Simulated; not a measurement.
**C₄H₈AlCl: density, localisation and related maps**

```xyz
14

C    -0.3871   -1.5123   -0.6929
C    -1.3145   -1.5600    0.3252
C    -1.2757   -0.7510    1.5519
C     0.0699    1.8464   -0.2894
Al   -1.4295    0.6550    0.1121
Cl   -3.3705    1.0653   -0.6874
H    -0.5772   -2.0163   -1.6513
H     0.6186   -1.0841   -0.5426
H    -2.2784   -2.0518    0.0945
H    -2.0764   -0.9430    2.2824
H    -0.2784   -0.6273    2.0161
H    -0.1182    2.8449    0.1583
H     1.0310    1.4703    0.1158
H     0.1842    1.9921   -1.3826
```

Geometry: PBE-D3(BJ)/def2-SVP.

Method: isolated molecule in a Gaussian basis; Kohn-Sham density functional theory, functional PBE0.

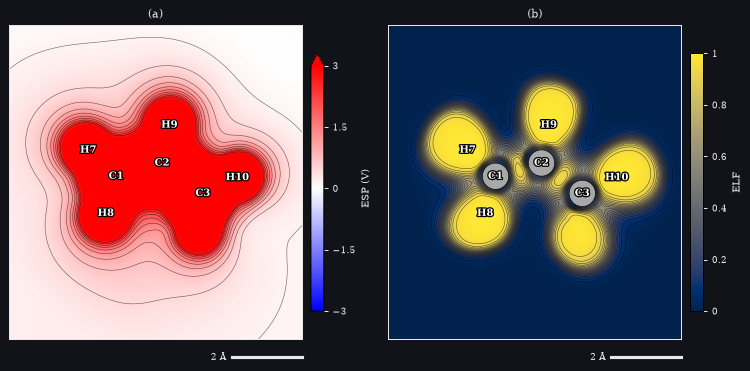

Figure 1. (a) electrostatic potential; (b) electron localisation function on the plane of atoms H7, C1 and H8. Grey discs cover the atomic cores in the ELF map.

Q: Read the bonding off the picture.

A:
- Atoms in the plane: C and H.
- C–C (1.38 Å): the ELF peaks at about 0.95 between the atoms: a covalent bond.
- C–H (1.10 Å): the ELF climbs to about 1 towards the hydrogen, as it does in any bond to H; an ordinary covalent bond to hydrogen.
- C–C (1.47 Å): the ELF peaks at about 0.95 between the atoms, as expected for a covalent bond.
- The potential has no marked negative region in this plane.

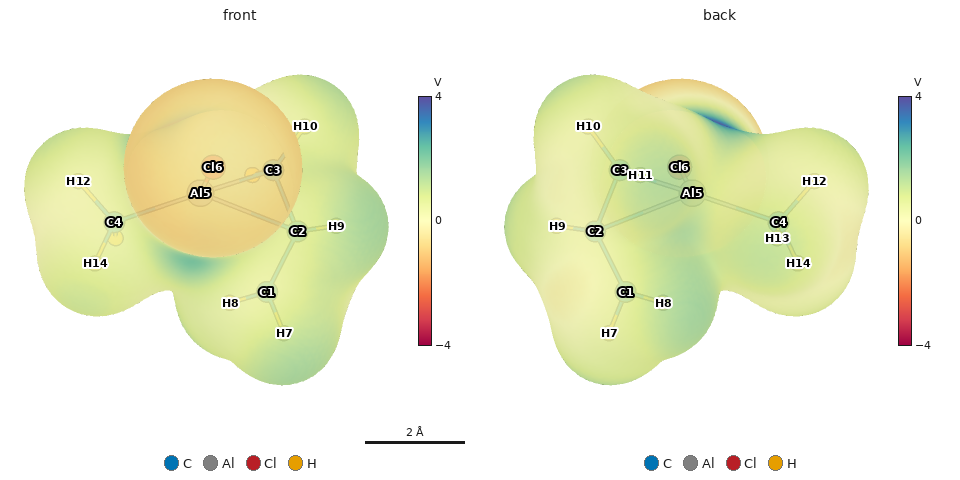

Figure 2. The electrostatic potential painted on the density surface at 0.004 e/bohr³, seen from the front and from behind; red is negative and blue positive.

Q: Where is the surface potential most negative and most positive?

A: The most negative region (about −0.9 V) lies over Cl6, the most positive (about +3.4 V) over Al5.

Q: What dipole moment does the calculation give?

A: Its dipole moment is 2.56 D.

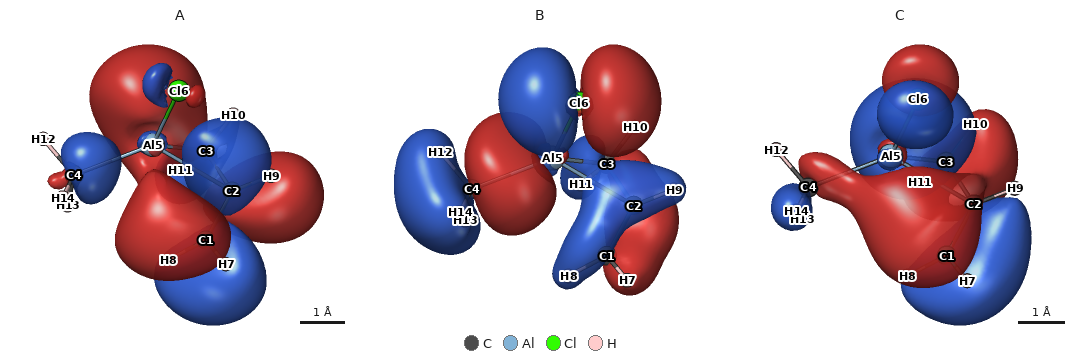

Figure 3. Three frontier orbitals at ±0.06 Å⁻³ᐟ² (red and blue are the two phases), in no order.

Q: Which picture is the HOMO−1, the HOMO and the LUMO?

A: B is the HOMO−1 (−8.30 eV). By Hirshfeld shares it lies mainly on Cl6 (about 35 %), C4 (about 30 %), Al5 (about 15 %) and C2 (about 5 %). C is the HOMO (−6.99 eV). It lies mainly on C3 (about 30 %), C1 (about 25 %), Al5 (about 15 %) and C2 (about 10 %). A is the LUMO (−1.00 eV). Its weight (Hirshfeld) is mainly on C2 (about 25 %), C1 (about 25 %), Al5 (about 20 %) and C3 (about 10 %).

Q: What is the HOMO–LUMO gap?

A: 5.99 eV between the orbital energies.

The run behind this (14 atoms in its input) took 22 s of wall time on 2 threads of AMD EPYC (Zen 3). Command: `dft run input.yaml --threads 2 --pin off --max-ram 5220MiB --events-out events.jsonl --progress --plain --runs-dir runs`. The host was shared, so the time is rough. The program was a development build.
